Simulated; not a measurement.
**C$_{3}$H$_{5}$N: molecular dynamics (part 1 of 3)**

The run: molecular dynamics of C$_{3}$H$_{5}$N. Method and program: RKS PBE-D4/def2-SVP.

It belongs to a series of runs on one base structure; here: dynamics from the highest image of the converged band.

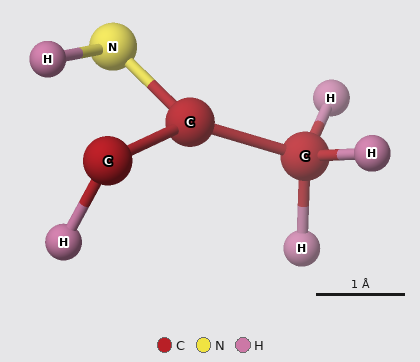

The input geometry (ball-and-stick view, seen at a tilt). Bond lengths as drawn: C–C 1.44 to 1.48 Å, C–H 1.11 to 1.13 Å, C–N 1.30 Å and H–N 1.21 Å.

**Input file**
```yaml
crystal:
  periodic: [false, false, false]
  atoms:
    - { symbol: C, position_ang: [-0.339088, 0.931148, -0.760743] }
    - { symbol: C, position_ang: [0.140222, -0.270901, -0.046957] }
    - { symbol: "N", position_ang: [1.307493, -0.833329, -0.013651] }
    - { symbol: C, position_ang: [-0.299041, -1.185462, 0.981875] }
    - { symbol: H, position_ang: [-1.2726, 0.686725, -1.306971] }
    - { symbol: H, position_ang: [-0.596369, 1.727816, -0.032285] }
    - { symbol: H, position_ang: [0.419392, 1.310779, -1.470731] }
    - { symbol: H, position_ang: [0.959581, -1.774067, 0.666814] }
    - { symbol: H, position_ang: [-0.231089, -0.63901, 1.965449] }
basis:
  gaussian: { orbitals: def2-SVP }
hamiltonian:
  xc: pbe
  dispersion: d4
md:
  timestep: 0.5
  n_steps: 200
  ensemble: nve
  temperature: 300.0
  initial_velocities: maxwell_boltzmann
  seed: 4968
```

Hardware: 1 thread of Intel Xeon @ 2.70GHz, 189 GiB of memory available, shared host.

Run as:
```bash
dft run input.yaml --threads 1 --pin off --max-ram 2048MiB --backend cpu --events-out ev --progress --plain --runs-dir out
```

**What the program printed**
```
Engine: dft, x86_64-unknown-linux-gnu
Functional definition: PBE
  parameter kappa = 0.804
  parameter beta = 0.06672455060314922
  exchange = pbe_x(kappa = kappa, mu = beta*pi^2/3)
  correlation = pbe_c(beta = beta)
936 factors; their error is unknown
mean field evaluation 1: about -4661.8420 eV, gradient 5.1e1 eV
mean field evaluation 2: about -4655.7542 eV, gradient 6.9e1 eV
mean field evaluation 4: about -4668.5776 eV, gradient 3.1e0 eV
mean field evaluation 8: about -4668.5497 eV, gradient 3.0e-1 eV
mean field evaluation 16: about -4668.5499 eV, gradient 9.0e-5 eV
mean field -4668.54994854 eV, -171.5660461520 hartree, gradient 1.4e-5 eV, S^2 0.000000; 0 other end points of the search recorded, 0 dependent functions left out
the calculation of the forces begins
reference -4668.54997706 eV, -171.5660472000 hartree; 15, 15 occupied and 66, 66 virtual orbitals, 936 factors
md step     0: t =     0.00 fs  T =   300.0 K  F+E_penalty+E_count = -4668.68693994 eV  E_kin = 0.271446 eV  conserved = -4668.41549394 eV  (29 SCF iters)
these checks for a lower state are left out or cut short: starts, cluster_reference, orbital_swaps, neighbouring_geometries, increment
936 factors; their error is unknown
mean field -4668.54568384 eV, -171.5658894272 hartree, gradient 1.7e-5 eV, S^2 0.000000; 0 other end points of the search recorded, 0 dependent functions left out
the calculation of the forces begins
reference -4668.54571236 eV, -171.5658904754 hartree; 15, 15 occupied and 66, 66 virtual orbitals, 936 factors
md step     1: t =     0.50 fs  T =   295.5 K  F+E_penalty+E_count = -4668.68286154 eV  E_kin = 0.267418 eV  conserved = -4668.41544380 eV  (32 SCF iters)
[... from here on the SCF iterations and repeated set-up lines of each step are left out, up to the last step ...]
md step     2: t =     1.00 fs  T =   282.6 K  F+E_penalty+E_count = -4668.67104649 eV  E_kin = 0.255745 eV  conserved = -4668.41530170 eV  (33 SCF iters)
md step     3: t =     1.50 fs  T =   263.7 K  F+E_penalty+E_count = -4668.65371805 eV  E_kin = 0.238615 eV  conserved = -4668.41510351 eV  (33 SCF iters)
md step     4: t =     2.00 fs  T =   242.1 K  F+E_penalty+E_count = -4668.63396364 eV  E_kin = 0.219057 eV  conserved = -4668.41490693 eV  (33 SCF iters)
md step     5: t =     2.50 fs  T =   221.1 K  F+E_penalty+E_count = -4668.61484214 eV  E_kin = 0.200072 eV  conserved = -4668.41477047 eV  (33 SCF iters)
md step     6: t =     3.00 fs  T =   203.1 K  F+E_penalty+E_count = -4668.59848646 eV  E_kin = 0.183758 eV  conserved = -4668.41472837 eV  (33 SCF iters)
md step     7: t =     3.50 fs  T =   188.8 K  F+E_penalty+E_count = -4668.58557829 eV  E_kin = 0.170803 eV  conserved = -4668.41477551 eV  (33 SCF iters)
md step     8: t =     4.00 fs  T =   177.4 K  F+E_penalty+E_count = -4668.57541898 eV  E_kin = 0.160547 eV  conserved = -4668.41487206 eV  (33 SCF iters)
md step     9: t =     4.50 fs  T =   167.5 K  F+E_penalty+E_count = -4668.56652982 eV  E_kin = 0.151565 eV  conserved = -4668.41496439 eV  (32 SCF iters)
md step    10: t =     5.00 fs  T =   157.4 K  F+E_penalty+E_count = -4668.55747196 eV  E_kin = 0.142463 eV  conserved = -4668.41500897 eV  (32 SCF iters)
md step    11: t =     5.50 fs  T =   146.5 K  F+E_penalty+E_count = -4668.54752504 eV  E_kin = 0.132538 eV  conserved = -4668.41498677 eV  (32 SCF iters)
md step    12: t =     6.00 fs  T =   134.9 K  F+E_penalty+E_count = -4668.53699812 eV  E_kin = 0.122094 eV  conserved = -4668.41490455 eV  (33 SCF iters)
md step    13: t =     6.50 fs  T =   124.2 K  F+E_penalty+E_count = -4668.52714566 eV  E_kin = 0.112360 eV  conserved = -4668.41478597 eV  (33 SCF iters)
md step    14: t =     7.00 fs  T =   116.2 K  F+E_penalty+E_count = -4668.51981017 eV  E_kin = 0.105150 eV  conserved = -4668.41466061 eV  (32 SCF iters)
md step    15: t =     7.50 fs  T =   113.2 K  F+E_penalty+E_count = -4668.51696062 eV  E_kin = 0.102406 eV  conserved = -4668.41455507 eV  (32 SCF iters)
md step    16: t =     8.00 fs  T =   116.9 K  F+E_penalty+E_count = -4668.52027013 eV  E_kin = 0.105783 eV  conserved = -4668.41448742 eV  (33 SCF iters)
md step    17: t =     8.50 fs  T =   128.6 K  F+E_penalty+E_count = -4668.53082464 eV  E_kin = 0.116359 eV  conserved = -4668.41446516 eV  (29 SCF iters)
md step    18: t =     9.00 fs  T =   148.7 K  F+E_penalty+E_count = -4668.54900361 eV  E_kin = 0.134519 eV  conserved = -4668.41448451 eV  (32 SCF iters)
md step    19: t =     9.50 fs  T =   176.8 K  F+E_penalty+E_count = -4668.57454358 eV  E_kin = 0.160012 eV  conserved = -4668.41453154 eV  (32 SCF iters)
md step    20: t =    10.00 fs  T =   212.4 K  F+E_penalty+E_count = -4668.60677000 eV  E_kin = 0.192186 eV  conserved = -4668.41458447 eV  (32 SCF iters)
md step    21: t =    10.50 fs  T =   254.6 K  F+E_penalty+E_count = -4668.64495809 eV  E_kin = 0.230340 eV  conserved = -4668.41461836 eV  (33 SCF iters)
md step    22: t =    11.00 fs  T =   303.0 K  F+E_penalty+E_count = -4668.68874455 eV  E_kin = 0.274132 eV  conserved = -4668.41461245 eV  (31 SCF iters)
md step    23: t =    11.50 fs  T =   358.0 K  F+E_penalty+E_count = -4668.73847215 eV  E_kin = 0.323914 eV  conserved = -4668.41455829 eV  (31 SCF iters)
md step    24: t =    12.00 fs  T =   420.9 K  F+E_penalty+E_count = -4668.79534103 eV  E_kin = 0.380880 eV  conserved = -4668.41446128 eV  (32 SCF iters)
md step    25: t =    12.50 fs  T =   493.9 K  F+E_penalty+E_count = -4668.86129708 eV  E_kin = 0.446933 eV  conserved = -4668.41436425 eV  (31 SCF iters, 3 dispersion substeps)
md step    26: t =    13.00 fs  T =   579.4 K  F+E_penalty+E_count = -4668.93854563 eV  E_kin = 0.524232 eV  conserved = -4668.41431320 eV  (31 SCF iters, 3 dispersion substeps)
md step    27: t =    13.50 fs  T =   678.9 K  F+E_penalty+E_count = -4669.02861919 eV  E_kin = 0.614268 eV  conserved = -4668.41435127 eV  (31 SCF iters, 3 dispersion substeps)
md step    28: t =    14.00 fs  T =   792.5 K  F+E_penalty+E_count = -4669.13156958 eV  E_kin = 0.717075 eV  conserved = -4668.41449458 eV  (31 SCF iters, 3 dispersion substeps)
md step    29: t =    14.50 fs  T =   918.4 K  F+E_penalty+E_count = -4669.24570467 eV  E_kin = 0.830968 eV  conserved = -4668.41473651 eV  (30 SCF iters, 3 dispersion substeps)
md step    30: t =    15.00 fs  T =  1052.8 K  F+E_penalty+E_count = -4669.36768264 eV  E_kin = 0.952619 eV  conserved = -4668.41506386 eV  (31 SCF iters, 3 dispersion substeps)
md step    31: t =    15.50 fs  T =  1190.6 K  F+E_penalty+E_count = -4669.49273786 eV  E_kin = 1.077268 eV  conserved = -4668.41546971 eV  (31 SCF iters, 3 dispersion substeps)
md step    32: t =    16.00 fs  T =  1325.1 K  F+E_penalty+E_count = -4669.61493762 eV  E_kin = 1.198996 eV  conserved = -4668.41594158 eV  (31 SCF iters, 3 dispersion substeps)
md step    33: t =    16.50 fs  T =  1449.1 K  F+E_penalty+E_count = -4669.72760352 eV  E_kin = 1.311167 eV  conserved = -4668.41643624 eV  (31 SCF iters, 3 dispersion substeps)
md step    34: t =    17.00 fs  T =  1555.3 K  F+E_penalty+E_count = -4669.82414379 eV  E_kin = 1.407269 eV  conserved = -4668.41687469 eV  (31 SCF iters, 3 dispersion substeps)
md step    35: t =    17.50 fs  T =  1638.0 K  F+E_penalty+E_count = -4669.89927885 eV  E_kin = 1.482109 eV  conserved = -4668.41717035 eV  (31 SCF iters, 3 dispersion substeps)
md step    36: t =    18.00 fs  T =  1694.2 K  F+E_penalty+E_count = -4669.95022243 eV  E_kin = 1.532949 eV  conserved = -4668.41727385 eV  (28 SCF iters, 3 dispersion substeps)
md step    37: t =    18.50 fs  T =  1724.1 K  F+E_penalty+E_count = -4669.97723495 eV  E_kin = 1.560039 eV  conserved = -4668.41719564 eV  (31 SCF iters, 3 dispersion substeps)
md step    38: t =    19.00 fs  T =  1731.1 K  F+E_penalty+E_count = -4669.98330961 eV  E_kin = 1.566322 eV  conserved = -4668.41698799 eV  (31 SCF iters, 3 dispersion substeps)
md step    39: t =    19.50 fs  T =  1720.3 K  F+E_penalty+E_count = -4669.97325358 eV  E_kin = 1.556535 eV  conserved = -4668.41671870 eV  (31 SCF iters, 3 dispersion substeps)
md step    40: t =    20.00 fs  T =  1697.7 K  F+E_penalty+E_count = -4669.95257769 eV  E_kin = 1.536129 eV  conserved = -4668.41644885 eV  (31 SCF iters, 3 dispersion substeps)
md step    41: t =    20.50 fs  T =  1669.2 K  F+E_penalty+E_count = -4669.92655248 eV  E_kin = 1.510338 eV  conserved = -4668.41621405 eV  (32 SCF iters, 3 dispersion substeps)
md step    42: t =    21.00 fs  T =  1639.7 K  F+E_penalty+E_count = -4669.89964784 eV  E_kin = 1.483619 eV  conserved = -4668.41602888 eV  (32 SCF iters, 3 dispersion substeps)
md step    43: t =    21.50 fs  T =  1613.0 K  F+E_penalty+E_count = -4669.87533407 eV  E_kin = 1.459445 eV  conserved = -4668.41588881 eV  (31 SCF iters, 3 dispersion substeps)
md step    44: t =    22.00 fs  T =  1591.9 K  F+E_penalty+E_count = -4669.85616971 eV  E_kin = 1.440388 eV  conserved = -4668.41578139 eV  (32 SCF iters, 3 dispersion substeps)
md step    45: t =    22.50 fs  T =  1578.6 K  F+E_penalty+E_count = -4669.84402255 eV  E_kin = 1.428329 eV  conserved = -4668.41569336 eV  (32 SCF iters, 3 dispersion substeps)
md step    46: t =    23.00 fs  T =  1574.5 K  F+E_penalty+E_count = -4669.84028328 eV  E_kin = 1.424663 eV  conserved = -4668.41562075 eV  (32 SCF iters, 3 dispersion substeps)
md step    47: t =    23.50 fs  T =  1580.8 K  F+E_penalty+E_count = -4669.84593433 eV  E_kin = 1.430361 eV  conserved = -4668.41557318 eV  (32 SCF iters, 3 dispersion substeps)
md step    48: t =    24.00 fs  T =  1597.9 K  F+E_penalty+E_count = -4669.86140055 eV  E_kin = 1.445829 eV  conserved = -4668.41557154 eV  (32 SCF iters, 3 dispersion substeps)
md step    49: t =    24.50 fs  T =  1625.3 K  F+E_penalty+E_count = -4669.88621696 eV  E_kin = 1.470576 eV  conserved = -4668.41564075 eV  (32 SCF iters, 3 dispersion substeps)
md step    50: t =    25.00 fs  T =  1660.9 K  F+E_penalty+E_count = -4669.91865185 eV  E_kin = 1.502860 eV  conserved = -4668.41579210 eV  (31 SCF iters, 3 dispersion substeps)
md step    51: t =    25.50 fs  T =  1701.5 K  F+E_penalty+E_count = -4669.95553233 eV  E_kin = 1.539519 eV  conserved = -4668.41601356 eV  (31 SCF iters, 3 dispersion substeps)
md step    52: t =    26.00 fs  T =  1742.0 K  F+E_penalty+E_count = -4669.99245607 eV  E_kin = 1.576190 eV  conserved = -4668.41626598 eV  (31 SCF iters, 3 dispersion substeps)
md step    53: t =    26.50 fs  T =  1777.1 K  F+E_penalty+E_count = -4670.02443957 eV  E_kin = 1.607945 eV  conserved = -4668.41649491 eV  (31 SCF iters, 3 dispersion substeps)
md step    54: t =    27.00 fs  T =  1801.7 K  F+E_penalty+E_count = -4670.04683556 eV  E_kin = 1.630185 eV  conserved = -4668.41665012 eV  (29 SCF iters, 3 dispersion substeps)
md step    55: t =    27.50 fs  T =  1812.0 K  F+E_penalty+E_count = -4670.05620182 eV  E_kin = 1.639494 eV  conserved = -4668.41670818 eV  (31 SCF iters, 3 dispersion substeps)
md step    56: t =    28.00 fs  T =  1806.0 K  F+E_penalty+E_count = -4670.05079655 eV  E_kin = 1.634121 eV  conserved = -4668.41667530 eV  (31 SCF iters, 3 dispersion substeps)
md step    57: t =    28.50 fs  T =  1783.8 K  F+E_penalty+E_count = -4670.03058976 eV  E_kin = 1.614012 eV  conserved = -4668.41657819 eV  (31 SCF iters, 3 dispersion substeps)
md step    58: t =    29.00 fs  T =  1746.7 K  F+E_penalty+E_count = -4669.99691372 eV  E_kin = 1.580468 eV  conserved = -4668.41644575 eV  (31 SCF iters, 3 dispersion substeps)
md step    59: t =    29.50 fs  T =  1697.2 K  F+E_penalty+E_count = -4669.95200091 eV  E_kin = 1.535705 eV  conserved = -4668.41629586 eV  (31 SCF iters, 3 dispersion substeps)
md step    60: t =    30.00 fs  T =  1638.4 K  F+E_penalty+E_count = -4669.89860888 eV  E_kin = 1.482472 eV  conserved = -4668.41613663 eV  (31 SCF iters, 3 dispersion substeps)
md step    61: t =    30.50 fs  T =  1573.6 K  F+E_penalty+E_count = -4669.83975770 eV  E_kin = 1.423782 eV  conserved = -4668.41597565 eV  (32 SCF iters, 3 dispersion substeps)
md step    62: t =    31.00 fs  T =  1506.0 K  F+E_penalty+E_count = -4669.77849554 eV  E_kin = 1.362671 eV  conserved = -4668.41582467 eV  (33 SCF iters, 3 dispersion substeps)
md step    63: t =    31.50 fs  T =  1438.9 K  F+E_penalty+E_count = -4669.71764311 eV  E_kin = 1.301945 eV  conserved = -4668.41569803 eV  (32 SCF iters, 3 dispersion substeps)
md step    64: t =    32.00 fs  T =  1374.8 K  F+E_penalty+E_count = -4669.65954623 eV  E_kin = 1.243940 eV  conserved = -4668.41560580 eV  (32 SCF iters, 3 dispersion substeps)
md step    65: t =    32.50 fs  T =  1315.6 K  F+E_penalty+E_count = -4669.60592269 eV  E_kin = 1.190374 eV  conserved = -4668.41554895 eV  (32 SCF iters, 3 dispersion substeps)
md step    66: t =    33.00 fs  T =  1262.5 K  F+E_penalty+E_count = -4669.55786547 eV  E_kin = 1.142346 eV  conserved = -4668.41551908 eV  (32 SCF iters, 3 dispersion substeps)
md step    67: t =    33.50 fs  T =  1216.3 K  F+E_penalty+E_count = -4669.51599961 eV  E_kin = 1.100497 eV  conserved = -4668.41550270 eV  (32 SCF iters, 3 dispersion substeps)
md step    68: t =    34.00 fs  T =  1177.3 K  F+E_penalty+E_count = -4669.48071956 eV  E_kin = 1.065232 eV  conserved = -4668.41548759 eV  (32 SCF iters, 3 dispersion substeps)
md step    69: t =    34.50 fs  T =  1146.0 K  F+E_penalty+E_count = -4669.45239903 eV  E_kin = 1.036930 eV  conserved = -4668.41546873 eV  (32 SCF iters, 3 dispersion substeps)
md step    70: t =    35.00 fs  T =  1122.9 K  F+E_penalty+E_count = -4669.43149688 eV  E_kin = 1.016050 eV  conserved = -4668.41544665 eV  (32 SCF iters, 3 dispersion substeps)
md step    71: t =    35.50 fs  T =  1108.7 K  F+E_penalty+E_count = -4669.41858882 eV  E_kin = 1.003172 eV  conserved = -4668.41541633 eV  (32 SCF iters, 3 dispersion substeps)
md step    72: t =    36.00 fs  T =  1104.2 K  F+E_penalty+E_count = -4669.41447304 eV  E_kin = 0.999117 eV  conserved = -4668.41535606 eV  (32 SCF iters, 3 dispersion substeps)
md step    73: t =    36.50 fs  T =  1111.0 K  F+E_penalty+E_count = -4669.42051044 eV  E_kin = 1.005285 eV  conserved = -4668.41522563 eV  (50 SCF iters, 3 dispersion substeps)
md step    74: t =    37.00 fs  T =  1131.9 K  F+E_penalty+E_count = -4669.43919323 eV  E_kin = 1.024203 eV  conserved = -4668.41499046 eV  (32 SCF iters, 3 dispersion substeps)
md step    75: t =    37.50 fs  T =  1171.4 K  F+E_penalty+E_count = -4669.47456340 eV  E_kin = 1.059891 eV  conserved = -4668.41467215 eV  (32 SCF iters, 3 dispersion substeps)
md step    76: t =    38.00 fs  T =  1234.9 K  F+E_penalty+E_count = -4669.53175767 eV  E_kin = 1.117360 eV  conserved = -4668.41439813 eV  (31 SCF iters, 3 dispersion substeps)
md step    77: t =    38.50 fs  T =  1327.0 K  F+E_penalty+E_count = -4669.61507073 eV  E_kin = 1.200689 eV  conserved = -4668.41438164 eV  (29 SCF iters, 3 dispersion substeps)
md step    78: t =    39.00 fs  T =  1447.9 K  F+E_penalty+E_count = -4669.72491260 eV  E_kin = 1.310106 eV  conserved = -4668.41480683 eV  (30 SCF iters, 3 dispersion substeps)
md step    79: t =    39.50 fs  T =  1591.1 K  F+E_penalty+E_count = -4669.85536203 eV  E_kin = 1.439684 eV  conserved = -4668.41567757 eV  (30 SCF iters, 3 dispersion substeps)
md step    80: t =    40.00 fs  T =  1743.5 K  F+E_penalty+E_count = -4669.99434563 eV  E_kin = 1.577572 eV  conserved = -4668.41677382 eV  (30 SCF iters, 3 dispersion substeps)
md step    81: t =    40.50 fs  T =  1888.9 K  F+E_penalty+E_count = -4670.12687778 eV  E_kin = 1.709098 eV  conserved = -4668.41777939 eV  (30 SCF iters, 3 dispersion substeps)
md step    82: t =    41.00 fs  T =  2012.6 K  F+E_penalty+E_count = -4670.23952628 eV  E_kin = 1.821065 eV  conserved = -4668.41846111 eV  (29 SCF iters, 3 dispersion substeps)
md step    83: t =    41.50 fs  T =  2105.2 K  F+E_penalty+E_count = -4670.32361365 eV  E_kin = 1.904856 eV  conserved = -4668.41875804 eV  (30 SCF iters, 3 dispersion substeps)
md step    84: t =    42.00 fs  T =  2163.1 K  F+E_penalty+E_count = -4670.37595360 eV  E_kin = 1.957206 eV  conserved = -4668.41874761 eV  (29 SCF iters, 3 dispersion substeps)
md step    85: t =    42.50 fs  T =  2187.3 K  F+E_penalty+E_count = -4670.39764755 eV  E_kin = 1.979094 eV  conserved = -4668.41855357 eV  (29 SCF iters, 3 dispersion substeps)
md step    86: t =    43.00 fs  T =  2181.6 K  F+E_penalty+E_count = -4670.39223016 eV  E_kin = 1.973950 eV  conserved = -4668.41828019 eV  (30 SCF iters, 3 dispersion substeps)
md step    87: t =    43.50 fs  T =  2150.9 K  F+E_penalty+E_count = -4670.36413036 eV  E_kin = 1.946142 eV  conserved = -4668.41798875 eV  (30 SCF iters, 3 dispersion substeps)
md step    88: t =    44.00 fs  T =  2100.0 K  F+E_penalty+E_count = -4670.31779681 eV  E_kin = 1.900095 eV  conserved = -4668.41770186 eV  (30 SCF iters, 3 dispersion substeps)
md step    89: t =    44.50 fs  T =  2033.5 K  F+E_penalty+E_count = -4670.25741006 eV  E_kin = 1.839991 eV  conserved = -4668.41741952 eV  (29 SCF iters, 3 dispersion substeps)
md step    90: t =    45.00 fs  T =  1956.0 K  F+E_penalty+E_count = -4670.18693309 eV  E_kin = 1.769796 eV  conserved = -4668.41713736 eV  (29 SCF iters, 3 dispersion substeps)
```

Time and hardware: the PBE-D4/def2-SVP dynamics run behind this (9 atoms in its input) needed 6.4 min (wall time) on one thread of Intel Xeon at 2.7 GHz. The machine was shared, and the program was a development build.
